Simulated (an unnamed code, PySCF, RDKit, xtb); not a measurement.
**Isomers of SnICl3, a sample narrowed down**

Which of a sample of isomers of SnICl3 is the most stable in the gas at 298.15 K, and what are its properties? The sample is small against all isomers, and the most stable one of this formula need not be in it.

Plan: many cheap relaxations first (GFN2-xTB), then density-functional screening, relaxation at PBE0-D4/def2-SVP, vibrations and a final energy. The numbers are computed, not measured.

## 1. Candidates

Isomers were drawn by moving bonds and hydrogen atoms under normal valences; this is a sample, not all of them. O–O, O–halogen and N–halogen bonds and N–N–N chains are not drawn. That gives 1 candidate.

| label | SMILES | spin |
| --- | --- | --- |
| c361 | [Cl][Sn]([Cl])([Cl])[I] | singlet |

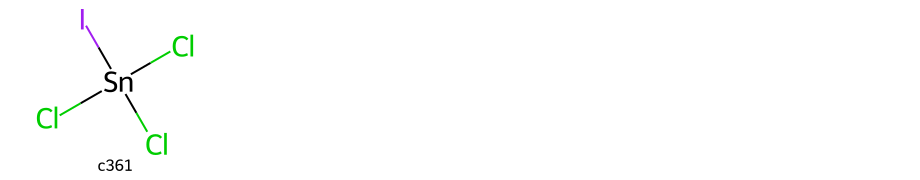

Structural formulas of the candidates.

Candidates are built by distance geometry, with a force field where one applies, in up to four conformers (letters a to d).

## 2. Cheap relaxation of all starts

All 2 starts are relaxed the same way. One of them, c361b (drawn by moving bonds, embedded by distance geometry and UFF), in full:

start.xyz

```xyz
5
c361b
Cl    -1.182027    -1.301469    -2.986615
Cl     2.127805    -1.046678    -1.090725
Cl    -0.610408     1.635724    -0.621564
I      1.445395     1.608393    -4.238172
Sn     0.385203     0.159087    -2.206490
```

The run is started by

```bash
$ xtb start.xyz --gfn 2 --opt
```

The log of the run, cut to the lines that bear on the results:

```text
* xtb version 6.7.1
[...]
          :  # basis functions                  50          :
[...]
          :  # electrons                        32          :
[...]
          :  Hamiltonian                  GFN2-xTB          :
[...]
          :  net charge                          0          :
          :  unpaired electrons                  0          :
[...]
   *** convergence criteria satisfied after 18 iterations ***
[...]
   *** GEOMETRY OPTIMIZATION CONVERGED AFTER 9 ITERATIONS ***
[...]
   *** convergence criteria satisfied after 3 iterations ***
[...]
         ::                     SUMMARY                     ::
         :::::::::::::::::::::::::::::::::::::::::::::::::::::
         :: total energy             -19.743535276970 Eh    ::
         :: gradient norm              0.000080287233 Eh/a0 ::
         :: HOMO-LUMO gap              2.010907632412 eV    ::
         ::.................................................::
         :: SCC energy               -19.751703317703 Eh    ::
         :: -> isotropic ES           -0.017445092808 Eh    ::
         :: -> anisotropic ES         -0.001876512997 Eh    ::
         :: -> anisotropic XC         -0.005961471170 Eh    ::
         :: -> dispersion             -0.007668309667 Eh    ::
         :: repulsion energy           0.008168040733 Eh    ::
         :: add. restraining           0.000000000000 Eh    ::
         :: total charge              -0.000000000000 e     ::
         :::::::::::::::::::::::::::::::::::::::::::::::::::::
[...]
        16        2.0000           -0.4531963             -12.3321 (HOMO)
        17                         -0.3792968             -10.3212 (LUMO)
[...]
     #   Z          covCN         q      C6AA      α(0)
     1  17          0.808    -0.138   103.358    15.552
     2  17          0.808    -0.138   103.362    15.553
     3  17          0.808    -0.138   103.357    15.552
     4  53          0.872    -0.050   375.398    33.447
     5  50          3.295     0.464   330.389    34.173
[...]
     #   Z sym  total        # sym  WBO       # sym  WBO       # sym  WBO
 ---------------------------------------------------------------------------
     1  17      1.291 --     5      0.782     4      0.172     3      0.168
                             2      0.168
     2  17      1.291 --     5      0.782     4      0.172     1      0.168
                             3      0.168
     3  17      1.291 --     5      0.782     4      0.172     1      0.168
                             2      0.168
     4  53      1.267 --     5      0.751     1      0.172     3      0.172
                             2      0.172
     5  50      3.097 --     3      0.782     1      0.782     2      0.782
                             4      0.751
 ---------------------------------------------------------------------------
[...]
molecular dipole:
                 x           y           z       tot (Debye)
 q only:        0.143       0.197      -0.282
   full:       -0.476      -0.652       0.936       3.142
molecular quadrupole (traceless):
[...]
          | TOTAL ENERGY              -19.743535276970 Eh   |
          | GRADIENT NORM               0.000080287233 Eh/α |
          | HOMO-LUMO GAP               2.010907632412 eV   |
           -------------------------------------------------
[...]
```

## 3. The minima found

2 of the 2 relaxations converged; 1 ended on a minimum already found. 1 distinct structure remains:

| label | start | SMILES after | spin | energy (kcal/mol) |
| --- | --- | --- | --- | --- |
| c361b | drawn | [Cl][Sn]([Cl])([Cl])[I] | singlet | 0.0 |

## 4. Second filter: single points

A choice of the minima (the low ones first, few conformers of a pattern, up to a cap) and the lowest that fell apart get a single point at r2SCAN-D4/def2-SVP on the tight-binding geometry, and one at HF/STO-3G for comparison. The lowest singlets are also tried as triplets at the same geometry (label ending in t). The first, c361b:

input.yaml

```yaml
crystal:
  periodic: [false, false, false]
  atoms:
    - {symbol: Cl, position_ang: [-1.186324, -1.310073, -2.974917]}
    - {symbol: Cl, position_ang: [2.085148, -1.020398, -1.111745]}
    - {symbol: Cl, position_ang: [-0.591939, 1.600979, -0.644444]}
    - {symbol: I, position_ang: [1.449358, 1.605425, -4.229532]}
    - {symbol: Sn, position_ang: [0.409724, 0.179124, -2.182928]}
basis:
  gaussian: {orbitals: def2-SVP}
hamiltonian: {xc: r2scan, dispersion: d4}
scf: {lower_state_search: off}
output: {orbitals: {seedname: orbitals}}
```

The run is started by

```bash
$ dft run input.yaml --threads 2 --pin off --max-ram 5220MiB --events-out events.jsonl --progress --plain --runs-dir runs
```

The log of the run:

```text
Warning: RAYON_NUM_THREADS=2 ignored (pool sized by the plan → 2); use --threads N
Functional definition: r2SCAN
  name "r2SCAN"
  parameter k0 = 0.174
  parameter k1 = 0.065
  parameter a1 = 4.9479
  exchange = r2scan_x(k0 = k0, k1 = k1, a1 = a1)
  correlation = r2scan_c
these checks for a lower state are left out or cut short: stability, starts, cluster_reference, orbital_swaps, neighbouring_geometries, increment
1192 factors; their error is unknown
mean field evaluation 1: about -51495.3362 eV, gradient 2.0e1 eV
mean field evaluation 2: about -51493.4639 eV, gradient 3.3e1 eV
mean field evaluation 4: about -51496.3928 eV, gradient 6.5e-1 eV
mean field evaluation 8: about -51496.3490 eV, gradient 1.1e-2 eV
mean field -51496.34896325 eV, -1892.4559189205 hartree, gradient 9.9e-6 eV, S^2 0.000000; 0 other end points of the search recorded, 0 dependent functions left out
reference -51496.34897221 eV, -1892.4559192496 hartree; 49, 49 occupied and 57, 57 virtual orbitals, 1192 factors
Total energy: -51496.41113706 eV, -1892.4582037659 hartree
Checks for a lower state left out: stability, starts, cluster_reference, orbital_swaps, neighbouring_geometries, increment
```

Wall time 2.7 s (2 threads of Arm Neoverse V1, shared host).

Relative energies in kcal/mol, each column from its lowest structure that stays in one piece:

| label | SMILES | spin | GFN2-xTB | HF/STO-3G | r2SCAN-D4/def2-SVP |
| --- | --- | --- | --- | --- | --- |
| c361b | [Cl][Sn]([Cl])([Cl])[I] | singlet | 0.0 | 0.0 | 0.0 |
| c361bt | [Cl][Sn]([Cl])([Cl])[I] | triplet | – | – | 77.6 |

## 5. Third filter: density-functional geometries

2 candidates are relaxed at PBE0-D4/def2-SVP (chosen among the lowest in one piece, with other spins of them). The first, c361b:

Edit input.yaml of step 4 so:

```diff
@@ -9,5 +9,12 @@
 basis:
-  gaussian: {orbitals: def2-SVP}
-hamiltonian: {xc: r2scan, dispersion: d4}
-scf: {lower_state_search: off}
-output: {orbitals: {seedname: orbitals}}
+  gaussian:
+    orbitals: def2-SVP
+magnetization:
+  spin_polarized: false
+hamiltonian:
+  xc: {name: PBE0}
+  dispersion: d4
+scf:
+  lower_state_search: "off"
+relax:
+  f_tol: 0.003
```

The run is started by

```bash
$ dft run input.yaml --threads 2 --pin off --max-ram 5220MiB --events-out events.jsonl --progress --plain --runs-dir runs
```

The log of the run, cut to the lines that bear on the results:

```text
Warning: RAYON_NUM_THREADS=2 ignored (pool sized by the plan → 2); use --threads N
[...]
Functional definition: PBE0
  name "PBE0"
[...]
1248 factors; integrals over basis functions are off by at most 2.3e-4 eV
[...]
mean field -51481.44649138 eV, -1891.9082631805 hartree, gradient 5.9e-6 eV, S^2 0.000000; 0 other end points of the search recorded, 0 dependent functions left out
[...]
reference -51481.44651697 eV, -1891.9082641208 hartree; 49, 49 occupied and 57, 57 virtual orbitals, 1248 factors
relax step   1: F+E_penalty+E_count = -51481.68852740 eV  Δ(F+E_penalty+E_count) = +0.000e0 eV  max|allowed force component| = 4.456e-1 eV/Å  Δτ_max = 0.0000 Å  (14 SCF iters, accepted)
[...]
relax step   3: F+E_penalty+E_count = -51481.70379313 eV  Δ(F+E_penalty+E_count) = -3.002e-3 eV  max|allowed force component| = 2.465e-2 eV/Å  Δτ_max = 0.0268 Å  (20 SCF iters, accepted)
[...]
relax step   4: F+E_penalty+E_count = -51481.70389637 eV  Δ(F+E_penalty+E_count) = -1.032e-4 eV  max|allowed force component| = 9.554e-4 eV/Å  Δτ_max = 0.0050 Å  (14 SCF iters, accepted)
Total energy: -51481.70392185 eV, -1891.9177235757 hartree
Atom 0 at    -1.181348    -1.305852    -2.969428 Å, force     0.000733     0.000679     0.000368 eV/Å
Atom 1 at     2.077463    -1.017491    -1.113549 Å, force    -0.000762     0.000530    -0.000479 eV/Å
Atom 2 at    -0.589436     1.593828    -0.648059 Å, force     0.000432    -0.000632    -0.000670 eV/Å
Atom 3 at     1.439069     1.591378    -4.209434 Å, force    -0.000491    -0.000674     0.000955 eV/Å
Atom 4 at     0.420220     0.193195    -2.203097 Å, force     0.000089     0.000097    -0.000175 eV/Å
Dipole moment:     0.110356     0.151422    -0.217191 e Å
Checks for a lower state left out: stability, starts, cluster_reference, orbital_swaps, neighbouring_geometries, increment
```

It took 15 s on 2 threads of Arm Neoverse V1, shared host.

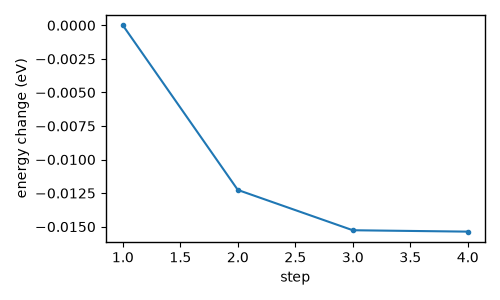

Energy along the run, all evaluated steps.

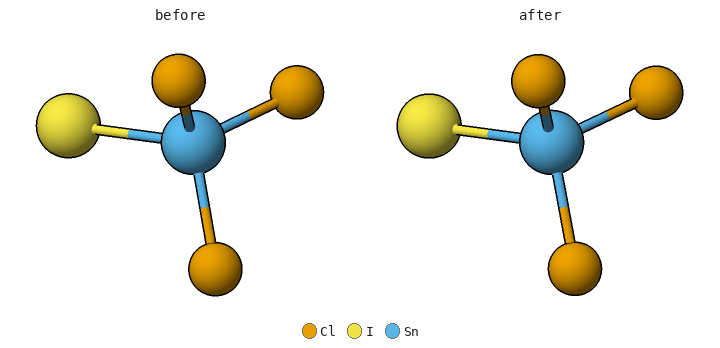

Before and after, at one scale.

After the run. Bond lengths: Cl1–Sn5 2.324 Å, Cl2–Sn5 2.324 Å, Cl3–Sn5 2.324 Å, I4–Sn5 2.649 Å. Angles: Cl1–Sn5–Cl2 108.1°, Cl1–Sn5–Cl3 108.1°, Cl1–Sn5–I4 110.8°, Cl2–Sn5–Cl3 108.1°, Cl2–Sn5–I4 110.8°, Cl3–Sn5–I4 110.8°.

## 6. Ranking at PBE0-D4/def2-SVP

| label | spin | r2SCAN-D4/def2-SVP (kcal/mol) | PBE0-D4/def2-SVP, relaxed (kcal/mol) | time |
| --- | --- | --- | --- | --- |
| c361b | singlet | 0.0 | 0.0 | 15 s |
| c361bt | triplet | 77.6 | 50.0 | 6.8 min |

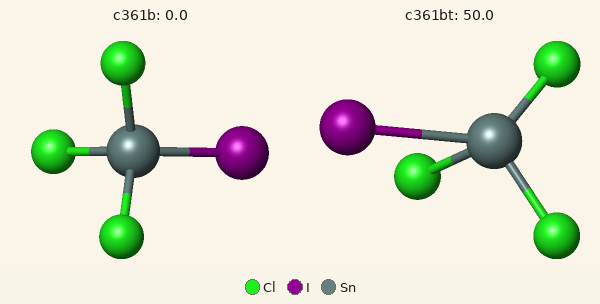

The relaxed structures, with energies at PBE0-D4/def2-SVP in kcal/mol.

## 7. Harmonic analysis of the finalists

The lowest few in one piece go on as finalists. Harmonic vibrations at PBE0-D4/def2-SVP test each finalist and give the zero-point energy and the thermal terms. The first, c361b:

input.yaml

```yaml
basis:
  gaussian:
    orbitals: def2-SVP
crystal:
  periodic: [false, false, false]
  atoms:
    - symbol: Cl
      position_ang: [-1.181348, -1.305852, -2.969428]
    - symbol: Cl
      position_ang: [2.077463, -1.017491, -1.113549]
    - symbol: Cl
      position_ang: [-0.589436, 1.593828, -0.648059]
    - symbol: I
      position_ang: [1.439069, 1.591378, -4.209434]
    - symbol: Sn
      position_ang: [0.420220, 0.193195, -2.203097]
phonons: {}
hamiltonian:
  xc: {name: PBE0}
  dispersion: d4
scf:
  lower_state_search: "off"
magnetization:
  spin_polarized: false
```

The run is started by

```bash
$ dft run input.yaml --threads 2 --pin off --max-ram 5220MiB --events-out events.jsonl --progress --plain --runs-dir runs
```

The log of the run, cut to the lines that bear on the results:

```text
Warning: RAYON_NUM_THREADS=2 ignored (pool sized by the plan → 2); use --threads N
[... 2 set-up lines as earlier in the session ...]
[...]
1249 factors; integrals over basis functions are off by at most 2.2e-4 eV
[...]
mean field -51481.46012463 eV, -1891.9087641931 hartree, gradient 4.0e-6 eV, S^2 0.000000; 0 other end points of the search recorded, 0 dependent functions left out
[...]
reference -51481.46015011 eV, -1891.9087651295 hartree; 49, 49 occupied and 57, 57 virtual orbitals, 1249 factors
[...]
1249 factors; integrals over basis functions are off by at most 2.2e-4 eV
mean field -51481.46001082 eV, -1891.9087600108 hartree, gradient 1.7e-6 eV, S^2 0.000000; 0 other end points of the search recorded, 0 dependent functions left out
[...]
reference -51481.46003630 eV, -1891.9087609469 hartree; 49, 49 occupied and 57, 57 virtual orbitals, 1249 factors
[...]
mean field -51481.46006038 eV, -1891.9087618320 hartree, gradient 1.8e-6 eV, S^2 0.000000; 0 other end points of the search recorded, 0 dependent functions left out
[...]
reference -51481.46008586 eV, -1891.9087627682 hartree; 49, 49 occupied and 57, 57 virtual orbitals, 1249 factors
Total energy: -51481.70392215 eV, -1891.9177235869 hartree
Atom 0 at    -1.181348    -1.305852    -2.969428 Å, force     0.000725     0.000676     0.000365 eV/Å
Atom 1 at     2.077463    -1.017491    -1.113549 Å, force    -0.000750     0.000522    -0.000471 eV/Å
Atom 2 at    -0.589436     1.593828    -0.648059 Å, force     0.000435    -0.000638    -0.000677 eV/Å
Atom 3 at     1.439069     1.591378    -4.209434 Å, force    -0.000494    -0.000675     0.000957 eV/Å
Atom 4 at     0.420220     0.193195    -2.203097 Å, force     0.000083     0.000116    -0.000175 eV/Å
Dipole moment:     0.110356     0.151421    -0.217191 e Å
Vibrations: 75.77 75.88 113.36 113.38 114.24 217.86 372.86 401.14 401.17 cm⁻¹, zero-point energy 0.116895 eV
Checks for a lower state left out: stability, starts, cluster_reference, orbital_swaps, neighbouring_geometries, increment
```

Run time: 58 s. Hardware: 2 threads of Arm Neoverse V1, shared host.

## 8. Thermal terms of the finalists

At 298.15 K and 1 atm, ideal gas, rigid rotor and harmonic oscillator:

| label | SMILES | spin | point group | lowest mode (cm⁻¹) | zero-point (kcal/mol) | G − E (kcal/mol) |
| --- | --- | --- | --- | --- | --- | --- |
| c361b | [Cl][Sn]([Cl])([Cl])[I] | singlet | C3v | 76 | 2.7 | -20.1 |
| c361bt | [Cl][Sn]([Cl])([Cl])[I] | triplet | Cs | 6 | 2.2 | -24.0 |

## 9. The final energy

Each finalist gets a single point at CCSD(T)/def2-SVP + MP2/def2-TZVPP - MP2/def2-SVP.

c361b, CCSD(T)/def2-SVP:

input.yaml

```yaml
crystal:
  periodic: [false, false, false]
  atoms:
    - {symbol: Cl, position_ang: [-1.181348, -1.305852, -2.969428]}
    - {symbol: Cl, position_ang: [2.077463, -1.017491, -1.113549]}
    - {symbol: Cl, position_ang: [-0.589436, 1.593828, -0.648059]}
    - {symbol: I, position_ang: [1.439069, 1.591378, -4.209434]}
    - {symbol: Sn, position_ang: [0.420220, 0.193195, -2.203097]}
basis:
  gaussian:
    orbitals: def2-SVP
correlation:
  method: ccsd_t
  frozen_orbitals: {I: 4, Sn: 4, Cl: 5}
```

The run is started by

```bash
$ dft run input.yaml --threads 2 --pin off --max-ram 5220MiB --events-out events.jsonl --progress --plain --runs-dir runs
```

The log of the run, cut to the lines that bear on the results:

```text
Warning: RAYON_NUM_THREADS=2 ignored (pool sized by the plan → 2); use --threads N
Functional definition: HF
  name "HF"
[...]
1150 factors; integrals over basis functions are off by at most 2.7e-4 eV
[...]
mean field -51381.90016192 eV, -1888.2500030477 hartree, gradient 8.7e-6 eV, S^2 0.000000; 0 other end points of the search recorded, 0 dependent functions left out
23 core orbitals not correlated: weight in the atoms' cores, before any rotation towards them, 1.000 or more for the frozen orbitals, at most 0.000 for the correlated occupied ones
reference -51381.90016192 eV, -1888.2500030477 hartree; 26, 26 occupied and 57, 57 virtual orbitals, 1150 factors
second order -16.57838482 eV of doubles, -0.00000000 eV of singles
cycle   1  -17.36114301 eV  change   -7.8e-1 eV  update   8.6e-2
[...]
cycle   8  -17.74131354 eV  change   -3.0e-5 eV  update   2.7e-5
perturbative correction -0.43574308 eV, -0.0160132629 hartree
Total energy: -51400.07721854 eV, -1888.9179975578 hartree
```

It took 9 s on 2 threads of Arm Neoverse V1, shared host.

## 10. c361b at MP2/def2-TZVPP

input.yaml

```yaml
crystal:
  periodic: [false, false, false]
  atoms:
    - symbol: Cl
      position_ang: [-1.181348, -1.305852, -2.969428]
    - symbol: Cl
      position_ang: [2.077463, -1.017491, -1.113549]
    - symbol: Cl
      position_ang: [-0.589436, 1.593828, -0.648059]
    - symbol: I
      position_ang: [1.439069, 1.591378, -4.209434]
    - symbol: Sn
      position_ang: [0.420220, 0.193195, -2.203097]
basis:
  gaussian:
    orbitals: def2-TZVPP
total_charge: 0
correlation:
  method: mp2
  frozen_orbitals: {I: 4, Sn: 4, Cl: 5}
```

The run is started by

```bash
$ dft run input.yaml --threads 2 --pin off --max-ram 5220MiB --events-out events.jsonl --progress --plain --runs-dir runs
```

The log of the run:

```text
Warning: RAYON_NUM_THREADS=2 ignored (pool sized by the plan → 2); use --threads N
[... 2 set-up lines as earlier in the session ...]
  exchange = exact_x
  correlation = 0
1697 factors; integrals over basis functions are off by at most 9.5e-4 eV
mean field evaluation 1: about -51393.2702 eV, gradient 2.5e1 eV
mean field evaluation 2: about -51393.4472 eV, gradient 2.6e1 eV
mean field evaluation 4: about -51395.3647 eV, gradient 2.4e0 eV
mean field evaluation 8: about -51395.3980 eV, gradient 6.9e-2 eV
mean field -51395.39805394 eV, -1888.7460414303 hartree, gradient 1.7e-6 eV, S^2 0.000000; 0 other end points of the search recorded, 0 dependent functions left out
23 core orbitals not correlated: weight in the atoms' cores, before any rotation towards them, 1.000 or more for the frozen orbitals, at most 0.000 for the correlated occupied ones
reference -51395.39805394 eV, -1888.7460414303 hartree; 26, 26 occupied and 177, 177 virtual orbitals, 1697 factors
second order -37.08814198 eV of doubles, -0.00000000 eV of singles
Total energy: -51432.48619592 eV, -1890.1090055088 hartree
```

Run time: 11 s. Hardware: 2 threads of Arm Neoverse V1, shared host; peak memory 0.68 GiB.

## 11. c361bt at CCSD(T)/def2-SVP

input.yaml

```yaml
basis:
  gaussian:
    orbitals: def2-SVP
crystal:
  periodic: [false, false, false]
  atoms:
    - symbol: Cl
      position_ang: [-1.345199, -1.612603, -2.628502]
    - symbol: Cl
      position_ang: [2.143543, -0.481271, -1.798456]
    - symbol: Cl
      position_ang: [-0.738434, 1.365642, -0.241379]
    - symbol: I
      position_ang: [2.221391, 1.386061, -4.155079]
    - symbol: Sn
      position_ang: [-0.115335, 0.397228, -2.320150]
magnetization:
  spin_polarized: true
  initial_magnetization: 2
correlation:
  method: ccsd_t
  frozen_orbitals: {I: 4, Sn: 4, Cl: 5}
scf:
  omitted_lower_state_checks: [cluster_reference]
```

The run is started by

```bash
$ dft run input.yaml --threads 2 --pin off --max-ram 5220MiB --events-out events.jsonl --progress --plain --runs-dir runs
```

The log of the run, cut to the lines that bear on the results:

```text
Warning: RAYON_NUM_THREADS=2 ignored (pool sized by the plan → 2); use --threads N
[... 2 set-up lines as earlier in the session ...]
[...]
1154 factors; integrals over basis functions are off by at most 2.9e-4 eV
[...]
mean field -51379.65379413 eV, -1888.1674505542 hartree, gradient 4.0e-6 eV, S^2 2.023949; 5 other end points of the search recorded, 0 dependent functions left out
23 core orbitals not correlated: weight in the atoms' cores, before any rotation towards them, 1.000 or more for the frozen orbitals, at most 0.000 for the correlated occupied ones
reference -51379.65379413 eV, -1888.1674505542 hartree; 27, 25 occupied and 56, 58 virtual orbitals, 1154 factors
second order -16.06590939 eV of doubles, -0.00000000 eV of singles
cycle   1  -16.94943632 eV  change   -8.8e-1 eV  update   9.9e-2
[...]
cycle  13  -17.40493105 eV  change   -8.4e-6 eV  update   4.2e-5
perturbative correction -0.45246151 eV, -0.0166276537 hartree
Total energy: -51397.51118669 eV, -1888.8236976264 hartree
Checks for a lower state left out: cluster_reference
```

It took 85 s on 2 threads of Arm Neoverse V1, shared host; peak memory 1.1 GiB.

(Continued in part 2 of 2.)
